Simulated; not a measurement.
**CBOP (SMILES O=[C+][B-]#P): density, localisation and related maps**

The calculation's input:

```
basis:
  gaussian:
    orbitals: def2-TZVPD
crystal:
  periodic: [false, false, false]
  atoms:
    - {symbol: C, position_ang: [0.000000, 0.000000, -0.856064]}
    - {symbol: B, position_ang: [0.000000, 0.000000, 0.595102]}
    - {symbol: O, position_ang: [0.000000, 0.000000, -2.000750]}
    - {symbol: P, position_ang: [0.000000, 0.000000, 2.261712]}
magnetization:
  spin_polarized: false
hamiltonian:
  xc: {name: PBE0}
output: {forces: true, orbitals: {seedname: orbitals}}
```

Run with:

```sh
dft run input.yaml --threads 1 --pin off --max-ram 2610MiB --events-out events.jsonl --progress --plain --runs-dir runs
```

Geometry: PBE0-D3(BJ)/def2-SVP.

Computed with an electronic-structure code, isolated molecule in a Gaussian basis; Kohn-Sham density functional theory, functional PBE0.

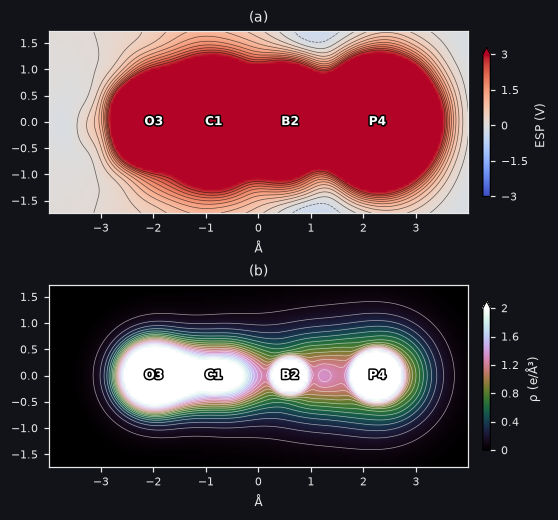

Figure 1. (a) molecular electrostatic potential; (b) electron density on a plane that holds the molecular axis.

Interpret the plot.

Answer. The section cuts through C, B, O and P sites.
C–O (1.14 Å): ρ at the midpoint is about 4 e/Å³.
C–B (1.45 Å): the density is about 1.6 e/Å³ at the midpoint.
B–P (1.67 Å): ρ at the midpoint is about 1.3 e/Å³.
In this plane, outside the dense part of the molecule, the potential is most negative (−0.4 V) near P4.

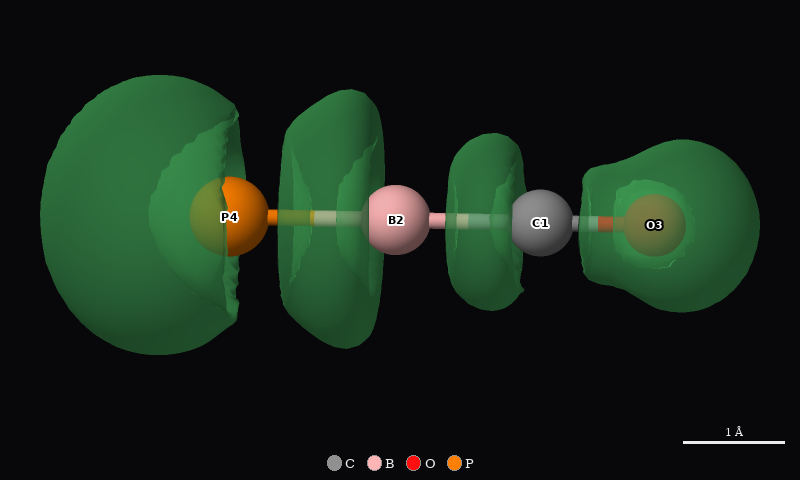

Figure 2. Isosurface of the ELF at 0.75 (green), seen from one side. Only the valence region is drawn (cores and ρ < 0.01 e/Å³ removed).

Where are the electrons localised?

Answer. At this value the surface marks out one region between bonded B–C atoms (shared pairs), one region between bonded B–P atoms (shared pairs), one region on O in which the atom's valence shell and bonds are merged and one lobe on P, pointing away from the bonds (lone pairs).


C–O (1.14 Å): the ELF peaks at about 0.85 between the atoms: a short, multiple covalent bond. C–B (1.45 Å): the ELF peaks at about 0.95 between the atoms (localised, covalent bonding).

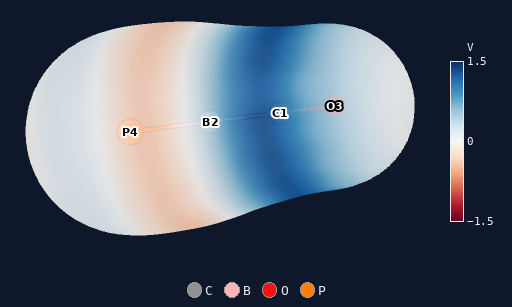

Figure 3. The molecular electrostatic potential painted on the density surface at 0.002 e/bohr³, seen at a tilt; red is negative and blue positive.

Which sites attract a positive test charge, and which a negative one?

Answer. A positive charge is drawn to the negative regions and a negative charge to the positive ones. The most negative region (about −0.4 V) lies over P4, the most positive (about +1.3 V) over C1.

How polar is the molecule by this calculation?

Answer. Its dipole moment is 1.12 D.

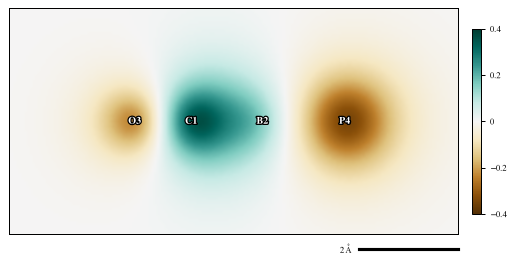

Figure 4. The LUMO on a plane 0.8 Å above a plane that holds the molecular axis (values in Å⁻³ᐟ²; the overall sign is arbitrary).

Describe this orbital and give its energy.

Answer. By Hirshfeld shares it lies mainly on P4 (about 40 %), C1 (about 30 %), O3 (about 20 %) and B2 (about 15 %). It is one of a degenerate set, so its orientation is arbitrary. Its energy is −3.35 eV.

The run behind this (4 atoms in its input) took 7.5 s (wall time) on one thread of Intel Xeon at 2.5 GHz (Skylake/Cascade Lake). The host was shared, so the time is rough. The program was a development build.
